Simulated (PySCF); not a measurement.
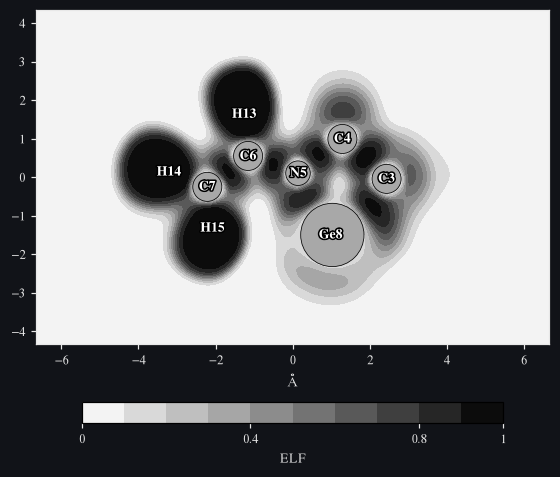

C6H9GeN. ELF on the plane of atoms N5, C6 and H13. Grey discs cover the atomic cores.

Geometry: GFN2-xTB.

Method: PySCF, PBE0/def2-SVPD, SCF density, gas phase.

```
atom    x (Å)    y (Å)    z (Å)
   C  -3.3525  -1.3921  -0.3293
   C  -2.5590  -0.5574   0.0029
   C  -1.5720   0.4110   0.3807
   C  -0.4256   0.5850  -0.6416
   N   0.7255   0.3313   0.2178
   C   2.0191   0.3577  -0.2335
   C   3.0693   0.0455   0.5168
  Ge  -0.1787  -0.1326   1.7455
   H  -4.0619  -2.1084  -0.6192
   H  -2.0536   1.3611   0.6224
   H  -0.3985   1.5883  -1.0802
   H  -0.4991  -0.1431  -1.4570
   H   2.1336   0.6701  -1.2659
   H   4.0722   0.0962   0.1388
   H   2.9329  -0.2678   1.5413
   H  -0.0276  -1.5861   2.1672
   H   0.1690   0.7536   2.9331
```

Q: What does the map show?

A: The plane passes through C, N, Ge and H nuclei. C–N (1.37 Å): the ELF peaks at about 0.95 between the atoms: a covalent bond. Ge–N (1.83 Å): the ELF peaks at about 0.85 in the valence shell of N, 0.6 Å from its nucleus, and is about 0.45 at the midpoint. C–Ge (2.02 Å): the ELF peaks at about 0.90 in the valence shell of C, 0.8 Å from its nucleus, and is about 0.70 at the midpoint. C–H (1.07 Å): the ELF climbs to about 1 towards the hydrogen, as it does in any bond to H (an ordinary covalent bond to hydrogen). C–C (1.33 Å): the ELF peaks at about 0.95 between the atoms: a multiple bond.

The TDDFT PBE0/def2-SVPD run behind this (17 atoms in its input) took 76 s of wall time on one thread of Arm Neoverse V2, with a peak memory of 0.98 GiB. The host was shared, so the time is rough.
